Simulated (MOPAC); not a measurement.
# C2Cl4 (tetrachloroethylene): PM3

What is the vertical ionisation energy of C2Cl4 (tetrachloroethylene) at PM3? 

The calculation is run with MOPAC 23.2.5.

3 further runs of the same task are left out: 3 set aside as unsound or not needed.

## Step 1: The structure to begin with

The species is C2Cl4 (6 atoms), meant as a singlet with charge 0. SMILES: `ClC(Cl)=C(Cl)Cl`. Geometry: optimised at PM3.

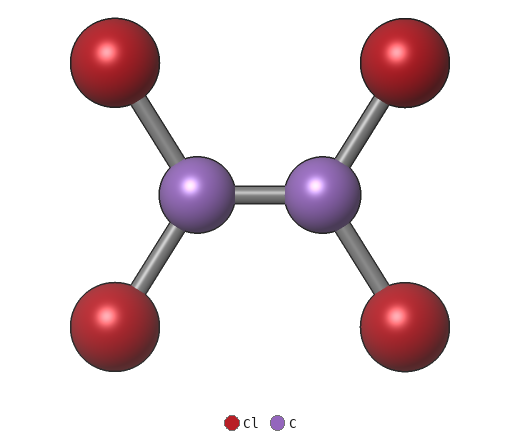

The structure, seen from a chosen angle (chlorine red, carbon purple).

## Step 2: Vibrational wavenumbers at PM3

job.mop

```
PM3 THERMO SINGLET FORCE AUX(PRECISION=6) T=10M THREADS=1
tetrachloroethylene

Cl    -0.708321 1    -1.972703 1     0.021529 1
C     -0.594448 1    -0.306479 1     0.055897 1
Cl    -2.032063 1     0.527101 1     0.225445 1
C      0.586505 1     0.327282 1    -0.047038 1
Cl     2.024112 1    -0.506311 1    -0.216719 1
Cl     0.700521 1     1.993481 1    -0.012512 1
```

The run is started by

```
$ mopac job.mop
```

job.out:

```text
MOPAC v23.2.5
PM3 CALCULATION RESULTS
[...]
           Empirical Formula: C2 Cl4  =     6 atoms
      MOLECULAR POINT GROUP   :   D2h
[...]
 DIPOLE           X         Y         Z       TOTAL
 POINT-CHG.     0.000     0.000     0.000     0.000
 HYBRID        -0.000     0.000    -0.000     0.000
 SUM            0.000     0.000     0.000     0.000
          GRADIENT NORM =   0.02242
[...]
          ZERO POINT ENERGY       9.380 KCAL/MOL
[...]
 FREQUENCY            91.61         Cl5 -- Cl6         +17.4% ( 50.9%)      0.0%
[...]
 FREQUENCY           132.68         C 2 -- C 4         +18.1% (133.2%)      0.0%
[...]
 FREQUENCY           736.23         Cl1 -- C 2         +22.2% (111.2%)     52.4%
[...]
 FREQUENCY           797.54         C 2 -- C 4         +24.9% ( 79.4%)      0.0%
[...]
 FREQUENCY           882.24         C 2 -- C 4         +35.3% ( 94.9%)      0.0%
[...]
 FREQUENCY          1758.62         C 2 -- C 4         +46.9% (100.0%)    100.0%
[...]
   TEMP. (K)   PARTITION FUNCTION   H.O.F.    ENTHALPY  HEAT CAPACITY ENTROPY
                                   KCAL/MOL   CAL/MOLE    CAL/K/MOL  CAL/K/MOL
 298.00  VIB.     0.2601D+02                  2431.8212    15.0795    14.6354
         ROT.     0.1532D+06                   888.2803     2.9808    26.7072
         INT.     0.3984D+07                  3320.1016    18.0603    41.3426
         TRA.     0.2065D+28                  1480.4672     4.9680    41.2235
         TOT.                       -8.117    4800.5687    23.0283    82.5662
 200.00  VIB.     0.6595D+01                  1115.9455    11.5109     9.3282
         ROT.     0.8424D+05                   596.1613     2.9808    25.5185
[...]
           FORCE CONSTANT IN CARTESIAN COORDINATES (Millidynes/A)
    ATOM   CHEMICAL       X               Y               Z
   NUMBER   SYMBOL  FORCE CONSTANT  FORCE CONSTANT  FORCE CONSTANT
      1      Cl        3.400477        0.574861        0.169416
      2       C        6.631776       10.140002        1.457495
      3      Cl        1.115551        2.859787        0.169416
      4       C        6.631776       10.140002        1.457495
      5      Cl        1.115551        2.859787        0.169416
      6      Cl        3.400477        0.574861        0.169416
[...]
 * JOB ENDED NORMALLY *
[...]
```

Wall time 0.1 s (1 thread of Arm Neoverse N1, shared host).

## Step 3: The doublet cation: a single-point energy at PM3

input.mop

```
PM3 DISP CHARGE=1 1SCF DOUBLET UHF AUX(PRECISION=6) THREADS=1
C2Cl4, PM3

Cl    -0.708321 +1    -1.972703 +1     0.021529 +1
C     -0.594448 +1    -0.306479 +1     0.055897 +1
Cl    -2.032063 +1     0.527101 +1     0.225445 +1
C      0.586505 +1     0.327282 +1    -0.047038 +1
Cl     2.024112 +1    -0.506311 +1    -0.216719 +1
Cl     0.700521 +1     1.993481 +1    -0.012512 +1
```

The run is started by

```
$ mopac input.mop
```

input.out, cut to the lines that bear on the results:

```text
MOPAC v23.2.5
PM3 CALCULATION RESULTS
[...]
           Empirical Formula: C2 Cl4  =     6 atoms
      MOLECULAR POINT GROUP   :   D2h
[...]
     SCF FIELD WAS ACHIEVED
[...]
                              SUM =        194.49876 KCAL/MOL = FINAL HEAT OF FORMATION
          TOTAL ENERGY            =      -1494.65485 EV
          ELECTRONIC ENERGY       =      -4260.02182 EV
          CORE-CORE REPULSION     =       2765.36697 EV
          COSMO AREA              =        143.77 SQUARE ANGSTROMS
          COSMO VOLUME            =        137.85 CUBIC ANGSTROMS
          IONIZATION POTENTIAL    =         14.311935 EV
          ALPHA SOMO LUMO (EV)    =        -14.312 -6.301
          BETA  SOMO LUMO (EV)    =        -15.141 -8.331
          NO. OF ALPHA ELECTRONS  =         18
          NO. OF BETA  ELECTRONS  =         17
          MOLECULAR WEIGHT        =        165.8340         POINT GROUP:  D2h
[...]
                             CARTESIAN COORDINATES
   1   Cl       -0.708321000    -1.972703000     0.021529000
   2    C       -0.594448000    -0.306479000     0.055897000
   3   Cl       -2.032063000     0.527101000     0.225445000
   4    C        0.586505000     0.327282000    -0.047038000
   5   Cl        2.024112000    -0.506311000    -0.216719000
   6   Cl        0.700521000     1.993481000    -0.012512000
           Empirical Formula: C2 Cl4  =     6 atoms
      MOLECULAR POINT GROUP   :   D2h
[...]
              NET ATOMIC CHARGES AND DIPOLE CONTRIBUTIONS
  ATOM NO.   TYPE          CHARGE      No. of ELECS.   s-Pop       p-Pop
    1         Cl           0.420366        6.5796     1.98004     4.59959
    2          C          -0.340773        4.3408     1.30397     3.03681
    3         Cl           0.420420        6.5796     1.98004     4.59954
    4          C          -0.340785        4.3408     1.30397     3.03682
    5         Cl           0.420387        6.5796     1.98004     4.59957
    6         Cl           0.420385        6.5796     1.98004     4.59957
 DIPOLE           X         Y         Z       TOTAL
 POINT-CHG.    -0.000     0.000     0.000     0.000
 HYBRID        -0.000     0.000    -0.000     0.000
 SUM           -0.000     0.000     0.000     0.000
[...]
                    (S**2)  =    0.754248
[...]
 * JOB ENDED NORMALLY *
[...]
```

Wall time 0.04 s (1 thread of Arm Neoverse N1, shared host).

## Step 4: Summary of results

At PM3:

| quantity | value |
| --- | --- |
| run 2, PM3: heat of formation | -8.1 kcal/mol |
| run 2, PM3: lowest harmonic wavenumber | 92 cm⁻¹ |
| run 2, PM3: highest harmonic wavenumber | 1759 cm⁻¹ |
| run 2, PM3: zero-point energy | 39.2 kJ/mol |
| doublet cation: total energy | -54.92755 Eh |
| doublet cation: HOMO energy (over α and β) | -14.31 eV |
| doublet cation: LUMO energy (over α and β) | -8.33 eV |
| doublet cation: heat of formation | 194.5 kcal/mol |
| doublet cation: ⟨S²⟩ | 0.754 |
| vertical ionisation energy (to the doublet cation) | 8.786 eV |

In words: Removing an electron at fixed nuclei costs 8.79 eV (203 kcal/mol). All 12 modes (run 2, PM3) are real, so the shape is a minimum at this level.
